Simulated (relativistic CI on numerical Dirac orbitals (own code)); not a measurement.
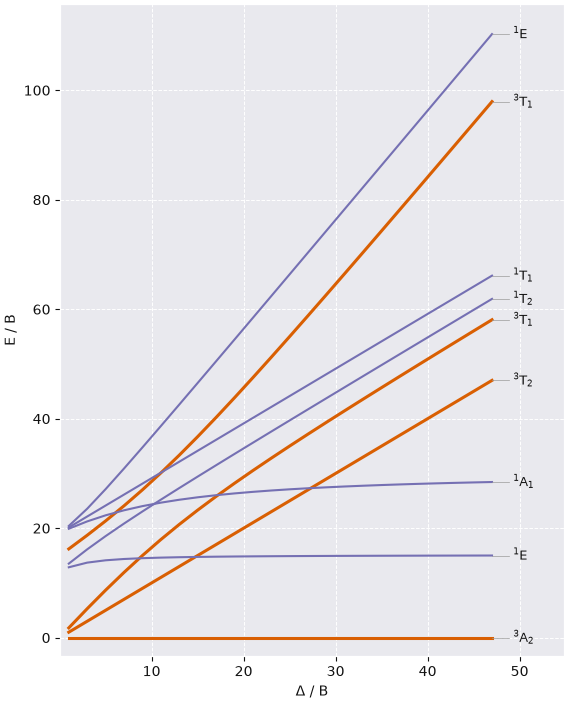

Term energies above the ground term against the cubic field splitting, with B = 300 cm⁻¹, C = 1,070 cm⁻¹. Parametric ligand-field model of a d shell (Racah B and C, crystal field, no spin-orbit coupling), computed by exact diagonalisation. Parity subscripts are left off.

**Which d count and geometry does this diagram belong to?**

d⁸ in an octahedral field (d² in a tetrahedral field gives the same diagram). The ground term is ³A₂ over the whole range. At Δ/B = 29.0 the lowest spin-allowed transitions from ³A₂ go to ³T₂ at 8,700 cm⁻¹ (1150 nm), ³T₁ at 11,800 cm⁻¹ (847 nm) and ³T₁ at 18,800 cm⁻¹ (532 nm).
